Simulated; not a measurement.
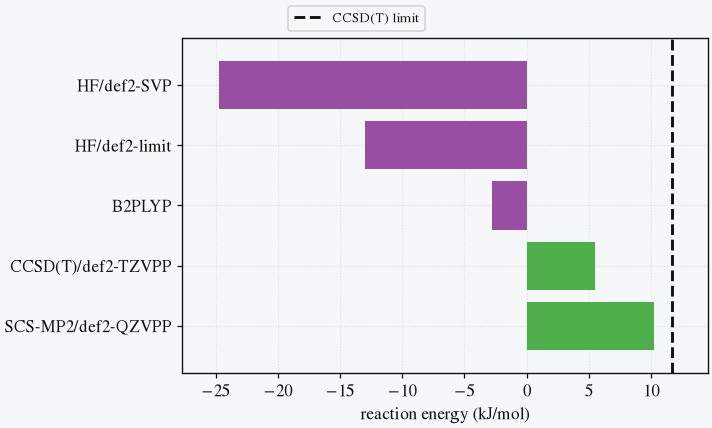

Electronic reaction energy of C₃H₇F (CC(C)F) + HF (F) → C₂H₄F₂ (CC(F)F) + CH₄ (C) (SMILES in brackets) at several levels (functionals in def2-TZVPP unless a basis is named), isolated molecules at PBE0-D4 triple-zeta geometries, minima by their frequencies, no zero-point or thermal terms. The line is frozen-core CCSD(T) at the basis limit (MP2 extrapolated from triple and quadruple zeta, plus CCSD(T) less MP2 in a smaller set). B2PLYP holds a correlation term that converges slowly with the basis, so part of the distance to the limit is basis error. No dispersion term is added to B2PLYP. The distance of HF/def2-SVP, CCSD(T)/def2-TZVPP and SCS-MP2/def2-QZVPP to the limit includes basis error. The limit lies 6.2 kJ/mol from CCSD(T)/def2-TZVPP, so the line itself is uncertain by a part of that.

Q: Which level comes closest to the line (CCSD(T) limit), and which misses most?

A: Closest SCS-MP2/def2-QZVPP (10.3 kJ/mol), against 11.7 kJ/mol; farthest HF/def2-SVP (−24.8 kJ/mol).

Q: Give the values.

A:
```tsv
level	kJ/mol	less CCSD(T) limit
HF/def2-SVP	−24.8	−36.4
HF/def2-limit	−13.0	−24.7
B2PLYP	−2.8	−14.5
CCSD(T)/def2-TZVPP	5.5	−6.2
SCS-MP2/def2-QZVPP	10.3	−1.4
CCSD(T) limit	11.7	0.0
```
